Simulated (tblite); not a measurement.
**Geometry relaxation of C4H9F3Si (part 1 of 2)**

The run: geometry relaxation of C4H9F3Si, SMILES C[SiH2]CCC(F)(F)F. Method and program: GFN2-xTB geometry optimisation, gas phase (tblite 0.8.0).

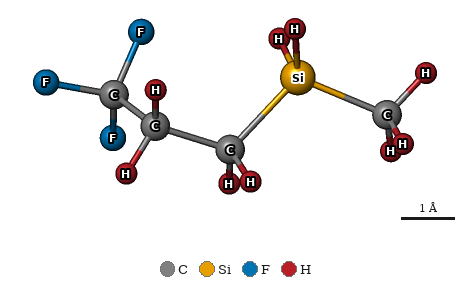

**Figure 1.** The input geometry (ball-and-stick view, seen at a tilt). Bond lengths as drawn: C–C 1.52 to 1.53 Å, C–F 1.34 to 1.36 Å, C–H 1.08 to 1.10 Å, C–Si 1.84 to 1.89 Å and H–Si 1.47 to 1.49 Å.

The input
```
{"job": {"kind": "relax", "xc": "GFN2-xTB", "basis": "xTB"}, "charge": 0, "multiplicity": 1}
C     -2.814400     0.266200    -0.041700
Si    -1.028600     0.637000    -0.284500
C      0.052400    -0.792400     0.328700
C      1.545400    -0.718500     0.011800
C      2.315000     0.301100     0.836900
F      2.124600     0.121400     2.151400
F      1.954000     1.566500     0.518500
F      3.647500     0.197000     0.588600
H     -3.436000     1.095800    -0.395400
H     -3.062400     0.104700     1.019700
H     -3.122100    -0.630300    -0.594100
H     -0.742400     0.853000    -1.712000
H     -0.671400     1.862400     0.481700
H     -0.100900    -0.911600     1.402000
H     -0.354300    -1.690700    -0.140500
H      1.709200    -0.541100    -1.035800
H      1.977300    -1.708400     0.241300
```

The first line tells a small driver script what to run in tblite; the rest is the geometry in Å.

Run as:
```bash
OMP_NUM_THREADS=1 python <driver script> task.json out
```

Log
```
step      E/eV     max force
  0    -791.45881    1.821
  1    -791.54019    0.602
  2    -791.55865    0.254
  3    -791.56817    0.292
  4    -791.57197    0.209
  5    -791.57434    0.106
  6    -791.57599    0.102
  7    -791.57721    0.092
  8    -791.57796    0.080
  9    -791.57858    0.074
 10    -791.57922    0.084
 11    -791.57996    0.101
 12    -791.58070    0.067
 13    -791.58127    0.058
 14    -791.58168    0.054
 15    -791.58206    0.083
 16    -791.58250    0.082
 17    -791.58301    0.058
 18    -791.58351    0.052
 19    -791.58391    0.040
 20    -791.58419    0.039
 21    -791.58437    0.031
 22    -791.58452    0.031
 23    -791.58468    0.029
 24    -791.58485    0.036
 25    -791.58501    0.034
 26    -791.58514    0.026
 27    -791.58524    0.022
 28    -791.58533    0.024
 29    -791.58545    0.029
 30    -791.58560    0.036
 31    -791.58576    0.037
 32    -791.58592    0.027
 33    -791.58609    0.036
 34    -791.58631    0.038
 35    -791.58659    0.049
 36    -791.58692    0.056
 37    -791.58727    0.050
 38    -791.58764    0.051
 39    -791.58809    0.055
 40    -791.58863    0.062
 41    -791.58918    0.056
 42    -791.58965    0.053
 43    -791.59001    0.043
 44    -791.59034    0.056
 45    -791.59067    0.055
 46    -791.59098    0.042
 47    -791.59130    0.043
 48    -791.59166    0.061
 49    -791.59207    0.082
 50    -791.59253    0.062
 51    -791.59287    0.034
 52    -791.59303    0.037
 53    -791.59328    0.057
 54    -791.59355    0.060
 55    -791.59381    0.044
 56    -791.59400    0.031
 57    -791.59417    0.036
 58    -791.59437    0.044
 59    -791.59460    0.046
 60    -791.59484    0.045
 61    -791.59512    0.057
 62    -791.59556    0.087
 63    -791.59632    0.116
 64    -791.59727    0.114
 65    -791.59799    0.067
 66    -791.59836    0.055
 67    -791.59859    0.047
 68    -791.59887    0.054
 69    -791.59923    0.047
 70    -791.59940    0.028
 71    -791.59948    0.024
 72    -791.59954    0.020
 73    -791.59962    0.024
 74    -791.59970    0.024
 75    -791.59975    0.021
 76    -791.59979    0.014
 77    -791.59982    0.015
 78    -791.59986    0.014
 79    -791.59988    0.013
 80    -791.59991    0.012
 81    -791.59993    0.011
 82    -791.59995    0.013
 83    -791.59996    0.010
 84    -791.59997    0.006
```

Trajectory as extended XYZ (Å, eV, eV/Å), 29 of the 85 frames kept, from step=0 to step=84
```
17
Properties=species:S:1:pos:R:3:forces:R:3 step=0 energy=-791.45881
C    -2.8144    0.2662   -0.0417   -1.4590  -0.4190   0.3290
Si   -1.0286    0.6370   -0.2845    1.3200   1.2520  -0.0870
C     0.0524   -0.7924    0.3287   -0.2020  -0.0560   0.0480
C     1.5454   -0.7185    0.0118   -0.1250  -0.8300   0.5880
C     2.3150    0.3011    0.8369   -0.2470  -0.1760  -0.6800
F     2.1246    0.1214    2.1514    0.2020   0.2850  -0.2200
F     1.9540    1.5665    0.5185    0.3390  -0.3690   0.3770
F     3.6475    0.1970    0.5886   -0.5180   0.2020   0.3070
H    -3.4360    1.0958   -0.3954    0.1540  -0.2590   0.1090
H    -3.0624    0.1047    1.0197    0.0550   0.0380  -0.4580
H    -3.1221   -0.6303   -0.5941    0.0010   0.2460   0.1970
H    -0.7424    0.8530   -1.7120    0.0130  -0.0440   0.0180
H    -0.6714    1.8624    0.4817   -0.1320  -0.2870  -0.2130
H    -0.1009   -0.9116    1.4020    0.1590  -0.0670   0.0130
H    -0.3543   -1.6907   -0.1405    0.2150  -0.1370   0.0650
H     1.7092   -0.5411   -1.0358    0.0980   0.3230  -0.4170
H     1.9773   -1.7084    0.2413    0.1270   0.2990   0.0240
17
Properties=species:S:1:pos:R:3:forces:R:3 step=3 energy=-791.56817
C    -2.8360    0.2596   -0.0370    0.1920   0.0510  -0.0410
Si   -1.0004    0.6773   -0.2868   -0.1060  -0.0600  -0.0360
C     0.0446   -0.7943    0.3305   -0.0380  -0.0090  -0.0200
C     1.5371   -0.7418    0.0151   -0.0210  -0.0390  -0.0660
C     2.3017    0.2876    0.8167   -0.0630  -0.0380   0.0490
F     2.1332    0.1355    2.1400   -0.0270   0.0320   0.0010
F     1.9662    1.5540    0.5326   -0.0440   0.0190  -0.0180
F     3.6276    0.2046    0.6000   -0.0070  -0.0450  -0.0270
H    -3.4374    1.0888   -0.3922   -0.0920  -0.0280   0.0150
H    -3.0659    0.1033    1.0115   -0.0560  -0.0320   0.0050
H    -3.1272   -0.6277   -0.5891   -0.0450  -0.0150   0.0240
H    -0.7392    0.8524   -1.7164    0.0690   0.0250  -0.0880
H    -0.6736    1.8625    0.4787    0.0560   0.2660   0.1070
H    -0.0937   -0.9156    1.4049    0.0600  -0.0360   0.0230
H    -0.3454   -1.6986   -0.1372    0.0120  -0.0730   0.0390
H     1.7110   -0.5290   -1.0411   -0.0250   0.0460   0.0040
H     1.9903   -1.7067    0.2463    0.1340  -0.0650   0.0290
17
Properties=species:S:1:pos:R:3:forces:R:3 step=6 energy=-791.57599
C    -2.8292    0.2617   -0.0387   -0.0770  -0.0060   0.0140
Si   -0.9998    0.6848   -0.2884    0.0790   0.0550   0.0350
C     0.0414   -0.7971    0.3296    0.0380  -0.0310   0.0000
C     1.5351   -0.7489    0.0119    0.0370   0.0200   0.0450
C     2.2950    0.2835    0.8164    0.0180   0.0360   0.0130
F     2.1310    0.1401    2.1394   -0.0610  -0.0240   0.0360
F     1.9634    1.5523    0.5327   -0.0620  -0.0160  -0.0500
F     3.6223    0.2009    0.5991   -0.0140  -0.0510  -0.0310
H    -3.4452    1.0839   -0.3899   -0.0240  -0.0200   0.0070
H    -3.0703    0.1005    1.0088    0.0210  -0.0030  -0.0200
H    -3.1309   -0.6275   -0.5856    0.0340   0.0130   0.0070
H    -0.7320    0.8548   -1.7239    0.0440   0.0220   0.0290
H    -0.6702    1.8829    0.4846   -0.0090   0.0130  -0.0500
H    -0.0868   -0.9194    1.4065    0.0230  -0.0080  -0.0180
H    -0.3436   -1.7069   -0.1326   -0.0350  -0.0250   0.0280
H     1.7088   -0.5233   -1.0417   -0.0170  -0.0150   0.0030
H     2.0038   -1.7104    0.2484    0.0060   0.0400  -0.0470
17
Properties=species:S:1:pos:R:3:forces:R:3 step=9 energy=-791.57858
C    -2.8298    0.2632   -0.0388    0.0340   0.0100  -0.0010
Si   -0.9944    0.6904   -0.2854   -0.0180  -0.0290   0.0130
C     0.0436   -0.8008    0.3292   -0.0150   0.0130   0.0130
C     1.5370   -0.7492    0.0133   -0.0320  -0.0090  -0.0280
C     2.2930    0.2843    0.8182   -0.0330  -0.0320  -0.0210
F     2.1235    0.1401    2.1419   -0.0080   0.0210  -0.0330
F     1.9556    1.5499    0.5271    0.0030  -0.0200  -0.0030
F     3.6188    0.1944    0.5961   -0.0210   0.0210   0.0330
H    -3.4520    1.0806   -0.3885   -0.0090   0.0070  -0.0030
H    -3.0700    0.0989    1.0073    0.0200   0.0000   0.0230
H    -3.1283   -0.6270   -0.5842    0.0410  -0.0100  -0.0190
H    -0.7234    0.8587   -1.7227    0.0350   0.0180   0.0630
H    -0.6694    1.8941    0.4817   -0.0080  -0.0120  -0.0440
H    -0.0814   -0.9220    1.4059    0.0040  -0.0020   0.0160
H    -0.3466   -1.7124   -0.1275   -0.0040   0.0200   0.0120
H     1.7062   -0.5226   -1.0409    0.0040   0.0010   0.0020
H     2.0106   -1.7083    0.2440    0.0060   0.0020  -0.0230
17
Properties=species:S:1:pos:R:3:forces:R:3 step=12 energy=-791.58070
C    -2.8278    0.2653   -0.0383    0.0170  -0.0130   0.0040
Si   -0.9915    0.6910   -0.2798   -0.0550  -0.0380  -0.0030
C     0.0434   -0.8026    0.3318   -0.0270  -0.0060   0.0240
C     1.5341   -0.7511    0.0109   -0.0080  -0.0240  -0.0300
C     2.2862    0.2811    0.8161   -0.0060   0.0150  -0.0030
F     2.1140    0.1428    2.1393   -0.0190   0.0020  -0.0010
F     1.9483    1.5447    0.5205    0.0030   0.0310  -0.0120
F     3.6122    0.1919    0.5990    0.0150   0.0210   0.0220
H    -3.4583    1.0781   -0.3876    0.0420  -0.0180   0.0090
H    -3.0650    0.0978    1.0089    0.0100   0.0000  -0.0120
H    -3.1172   -0.6274   -0.5861    0.0260   0.0090   0.0050
H    -0.7086    0.8655   -1.7101    0.0350   0.0060  -0.0170
H    -0.6706    1.9012    0.4704    0.0120   0.0370   0.0280
H    -0.0760   -0.9245    1.4083   -0.0050   0.0050   0.0410
H    -0.3511   -1.7136   -0.1209   -0.0100   0.0070  -0.0110
H     1.7042   -0.5220   -1.0411   -0.0120   0.0230  -0.0510
H     2.0165   -1.7060    0.2352   -0.0160  -0.0580   0.0040
17
Properties=species:S:1:pos:R:3:forces:R:3 step=15 energy=-791.58206
C    -2.8251    0.2647   -0.0372    0.0010  -0.0170   0.0050
Si   -0.9928    0.6899   -0.2762    0.0650   0.0510   0.0010
C     0.0410   -0.8044    0.3362    0.0200  -0.0030   0.0000
C     1.5316   -0.7545    0.0064    0.0130   0.0140   0.0120
C     2.2814    0.2804    0.8136    0.0120   0.0100  -0.0070
F     2.1052    0.1450    2.1367   -0.0310  -0.0030  -0.0100
F     1.9443    1.5442    0.5148    0.0020   0.0010  -0.0140
F     3.6090    0.1933    0.6040    0.0020   0.0120   0.0070
H    -3.4574    1.0749   -0.3862    0.0240   0.0050  -0.0030
H    -3.0609    0.0967    1.0094   -0.0070  -0.0150   0.0090
H    -3.1073   -0.6277   -0.5871   -0.0080  -0.0230   0.0000
H    -0.6949    0.8703   -1.7035    0.0140  -0.0100  -0.0150
H    -0.6706    1.9082    0.4658   -0.0040  -0.0130   0.0220
H    -0.0731   -0.9256    1.4144    0.0000   0.0020  -0.0030
H    -0.3556   -1.7138   -0.1176   -0.0180  -0.0030   0.0060
H     1.7008   -0.5194   -1.0463   -0.0360  -0.0080   0.0060
H     2.0171   -1.7103    0.2293   -0.0470   0.0010  -0.0160
17
Properties=species:S:1:pos:R:3:forces:R:3 step=18 energy=-791.58351
C    -2.8193    0.2610   -0.0355    0.0500   0.0070  -0.0110
Si   -0.9857    0.6948   -0.2726    0.0130  -0.0140  -0.0020
C     0.0406   -0.8062    0.3412   -0.0080   0.0360  -0.0200
C     1.5301   -0.7561    0.0024   -0.0340   0.0110   0.0060
C     2.2778    0.2816    0.8101   -0.0150  -0.0260  -0.0050
F     2.0896    0.1469    2.1321   -0.0080   0.0160  -0.0180
F     1.9405    1.5447    0.5058    0.0060  -0.0280  -0.0070
F     3.6069    0.1975    0.6112   -0.0080  -0.0010   0.0060
H    -3.4505    1.0716   -0.3851    0.0080  -0.0030  -0.0070
H    -3.0575    0.0927    1.0109    0.0040  -0.0170  -0.0070
H    -3.0975   -0.6318   -0.5877   -0.0060  -0.0050   0.0110
H    -0.6769    0.8738   -1.6998   -0.0040  -0.0120   0.0160
H    -0.6706    1.9154    0.4670    0.0010  -0.0090   0.0310
H    -0.0701   -0.9262    1.4208    0.0080   0.0010  -0.0430
H    -0.3635   -1.7136   -0.1129    0.0130   0.0270   0.0280
H     1.6900   -0.5176   -1.0517   -0.0210  -0.0220   0.0370
H     2.0090   -1.7163    0.2204    0.0010   0.0380  -0.0140
17
Properties=species:S:1:pos:R:3:forces:R:3 step=21 energy=-791.58437
C    -2.8121    0.2592   -0.0354   -0.0060  -0.0020  -0.0040
Si   -0.9801    0.6976   -0.2703   -0.0270   0.0070   0.0040
C     0.0396   -0.8040    0.3426   -0.0090   0.0050   0.0030
C     1.5263   -0.7562    0.0007    0.0000  -0.0040  -0.0060
C     2.2742    0.2802    0.8074   -0.0070   0.0070   0.0040
F     2.0787    0.1497    2.1281    0.0000   0.0080   0.0140
F     1.9383    1.5423    0.4988   -0.0050   0.0050  -0.0170
F     3.6043    0.1991    0.6161   -0.0090  -0.0280  -0.0030
H    -3.4450    1.0688   -0.3851    0.0130  -0.0080  -0.0050
H    -3.0542    0.0885    1.0103    0.0220  -0.0030  -0.0150
H    -3.0914   -0.6344   -0.5867    0.0120   0.0070   0.0030
H    -0.6657    0.8747   -1.6957   -0.0060  -0.0040   0.0030
H    -0.6706    1.9187    0.4711    0.0040  -0.0110   0.0290
H    -0.0675   -0.9263    1.4209   -0.0050   0.0150   0.0090
H    -0.3674   -1.7111   -0.1072    0.0000   0.0050  -0.0060
H     1.6811   -0.5186   -1.0525    0.0000   0.0030  -0.0220
H     2.0045   -1.7163    0.2135    0.0220  -0.0020   0.0100
17
Properties=species:S:1:pos:R:3:forces:R:3 step=24 energy=-791.58485
C    -2.8086    0.2580   -0.0363   -0.0150  -0.0030  -0.0020
Si   -0.9802    0.7001   -0.2687    0.0330   0.0130   0.0050
C     0.0380   -0.8017    0.3434    0.0140  -0.0200   0.0060
C     1.5240   -0.7565   -0.0010    0.0110   0.0010   0.0010
C     2.2711    0.2801    0.8063    0.0010   0.0040  -0.0080
F     2.0733    0.1530    2.1275   -0.0040   0.0120  -0.0110
F     1.9371    1.5415    0.4927    0.0060   0.0050  -0.0050
F     3.6015    0.1954    0.6181   -0.0060  -0.0160  -0.0020
H    -3.4405    1.0668   -0.3864   -0.0200   0.0140  -0.0080
H    -3.0492    0.0857    1.0084    0.0050   0.0030   0.0220
H    -3.0869   -0.6353   -0.5862    0.0060  -0.0200  -0.0240
H    -0.6618    0.8742   -1.6932   -0.0080   0.0080  -0.0020
H    -0.6700    1.9179    0.4787   -0.0030  -0.0140   0.0160
H    -0.0672   -0.9236    1.4218   -0.0080   0.0140   0.0150
H    -0.3693   -1.7087   -0.1051   -0.0160  -0.0080  -0.0120
H     1.6765   -0.5190   -1.0551    0.0060   0.0030   0.0020
H     2.0053   -1.7157    0.2117   -0.0020   0.0040   0.0050
17
Properties=species:S:1:pos:R:3:forces:R:3 step=27 energy=-791.58524
C    -2.8066    0.2567   -0.0374    0.0120   0.0040  -0.0040
Si   -0.9772    0.7027   -0.2664   -0.0020  -0.0200   0.0020
C     0.0377   -0.8020    0.3450   -0.0060  -0.0030  -0.0030
C     1.5228   -0.7570   -0.0025   -0.0090  -0.0040   0.0060
C     2.2684    0.2804    0.8043    0.0050  -0.0030  -0.0070
F     2.0673    0.1577    2.1254   -0.0070   0.0130  -0.0130
F     1.9368    1.5414    0.4861    0.0200   0.0020  -0.0040
F     3.5985    0.1903    0.6199    0.0100   0.0060  -0.0020
H    -3.4388    1.0659   -0.3882   -0.0150  -0.0140   0.0070
H    -3.0440    0.0836    1.0086   -0.0100   0.0060  -0.0090
H    -3.0814   -0.6380   -0.5885    0.0060   0.0090  -0.0040
H    -0.6587    0.8753   -1.6909   -0.0040   0.0190   0.0010
H    -0.6697    1.9161    0.4880    0.0010  -0.0010   0.0120
H    -0.0677   -0.9197    1.4243    0.0010  -0.0050  -0.0080
H    -0.3732   -1.7074   -0.1042   -0.0050  -0.0030   0.0090
H     1.6729   -0.5190   -1.0572    0.0080  -0.0030   0.0180
H     2.0059   -1.7150    0.2104   -0.0040  -0.0020   0.0010
17
Properties=species:S:1:pos:R:3:forces:R:3 step=30 energy=-791.58560
C    -2.8041    0.2562   -0.0390   -0.0080   0.0010   0.0020
Si   -0.9745    0.7028   -0.2642   -0.0270   0.0240  -0.0040
C     0.0367   -0.8033    0.3459   -0.0080   0.0100  -0.0030
C     1.5209   -0.7581   -0.0024    0.0080  -0.0010   0.0010
C     2.2672    0.2806    0.8013    0.0080   0.0100   0.0100
F     2.0613    0.1643    2.1216    0.0020   0.0030   0.0190
F     1.9407    1.5419    0.4795    0.0120   0.0050  -0.0250
F     3.5978    0.1865    0.6206    0.0050   0.0010  -0.0010
H    -3.4408    1.0628   -0.3886    0.0060  -0.0130   0.0020
H    -3.0416    0.0832    1.0073   -0.0100  -0.0070  -0.0200
H    -3.0757   -0.6388   -0.5918    0.0040   0.0130   0.0110
H    -0.6574    0.8802   -1.6888    0.0020   0.0190   0.0110
H    -0.6694    1.9132    0.4980    0.0010  -0.0150  -0.0030
H    -0.0682   -0.9174    1.4254    0.0010  -0.0200  -0.0010
H    -0.3775   -1.7075   -0.1023    0.0070  -0.0100   0.0120
H     1.6719   -0.5195   -1.0560    0.0000  -0.0070  -0.0170
H     2.0058   -1.7149    0.2101   -0.0030  -0.0150   0.0070
17
Properties=species:S:1:pos:R:3:forces:R:3 step=33 energy=-791.58609
C    -2.8009    0.2555   -0.0412   -0.0230  -0.0030   0.0020
Si   -0.9740    0.7060   -0.2613    0.0100   0.0070   0.0050
C     0.0341   -0.8036    0.3469    0.0140   0.0030   0.0010
C     1.5189   -0.7598   -0.0025    0.0060   0.0070  -0.0050
C     2.2664    0.2820    0.7979   -0.0010  -0.0030   0.0000
F     2.0522    0.1754    2.1180    0.0200   0.0120   0.0020
F     1.9486    1.5431    0.4650   -0.0010  -0.0110  -0.0180
F     3.5973    0.1813    0.6224   -0.0050  -0.0070   0.0170
H    -3.4429    1.0567   -0.3893   -0.0050   0.0300  -0.0200
H    -3.0396    0.0807    1.0032   -0.0150  -0.0230   0.0220
H    -3.0664   -0.6391   -0.5954   -0.0100  -0.0250  -0.0060
H    -0.6544    0.8911   -1.6838    0.0060   0.0220   0.0050
H    -0.6687    1.9071    0.5135    0.0050   0.0070  -0.0010
H    -0.0688   -0.9170    1.4267    0.0000  -0.0100   0.0000
H    -0.3828   -1.7089   -0.0971    0.0180   0.0030  -0.0020
H     1.6697   -0.5217   -1.0566   -0.0050  -0.0160  -0.0110
H     2.0044   -1.7169    0.2104   -0.0130   0.0080   0.0080
17
Properties=species:S:1:pos:R:3:forces:R:3 step=36 energy=-791.58692
C    -2.8010    0.2538   -0.0442    0.0050  -0.0090  -0.0020
Si   -0.9736    0.7120   -0.2557    0.0020  -0.0490   0.0260
C     0.0321   -0.8029    0.3485    0.0040  -0.0080   0.0070
C     1.5169   -0.7613   -0.0034   -0.0160  -0.0030   0.0050
C     2.2656    0.2841    0.7926    0.0050  -0.0110  -0.0240
F     2.0425    0.1957    2.1130    0.0050   0.0230  -0.0380
F     1.9614    1.5429    0.4377   -0.0170  -0.0160   0.0100
F     3.5968    0.1715    0.6287    0.0150  -0.0150   0.0150
H    -3.4469    1.0521   -0.3941    0.0080   0.0000  -0.0030
H    -3.0408    0.0722    0.9995   -0.0200  -0.0060  -0.0030
H    -3.0541   -0.6431   -0.6016   -0.0250  -0.0020  -0.0020
H    -0.6486    0.9141   -1.6742    0.0060   0.0170   0.0060
H    -0.6664    1.8989    0.5374    0.0040   0.0380   0.0080
H    -0.0695   -0.9192    1.4284    0.0090   0.0210   0.0000
H    -0.3866   -1.7106   -0.0893    0.0190   0.0200  -0.0360
H     1.6658   -0.5289   -1.0599   -0.0020  -0.0140   0.0230
H     1.9994   -1.7191    0.2132   -0.0020   0.0150   0.0080
17
Properties=species:S:1:pos:R:3:forces:R:3 step=39 energy=-791.58809
C    -2.8013    0.2496   -0.0483    0.0190  -0.0150   0.0000
Si   -0.9724    0.7154   -0.2437   -0.0120   0.0380   0.0140
C     0.0302   -0.8033    0.3518   -0.0050   0.0030   0.0030
C     1.5128   -0.7640   -0.0035    0.0200  -0.0110   0.0140
C     2.2656    0.2855    0.7818    0.0150   0.0130   0.0040
F     2.0300    0.2270    2.1009   -0.0290  -0.0020   0.0010
F     1.9762    1.5399    0.4014    0.0000   0.0070  -0.0130
F     3.5979    0.1556    0.6393    0.0050  -0.0070  -0.0290
H    -3.4505    1.0456   -0.4011    0.0360  -0.0370   0.0190
H    -3.0462    0.0596    0.9937   -0.0220   0.0150  -0.0340
H    -3.0422   -0.6487   -0.6104   -0.0310   0.0260   0.0020
H    -0.6398    0.9483   -1.6583   -0.0040  -0.0090   0.0520
H    -0.6632    1.8925    0.5697   -0.0190  -0.0110  -0.0210
H    -0.0689   -0.9191    1.4316    0.0070   0.0130   0.0160
H    -0.3884   -1.7102   -0.0856   -0.0030   0.0050  -0.0440
H     1.6602   -0.5412   -1.0616   -0.0030  -0.0020   0.0000
H     1.9929   -1.7203    0.2189    0.0230  -0.0250   0.0160
```

Run time: the GFN2-xTB geometry optimisation behind this (17 atoms in its input) took 0.72 s of wall time on one thread of Intel Xeon at 2.7 GHz, with a peak memory of 0.18 GiB. The host was shared with other jobs.
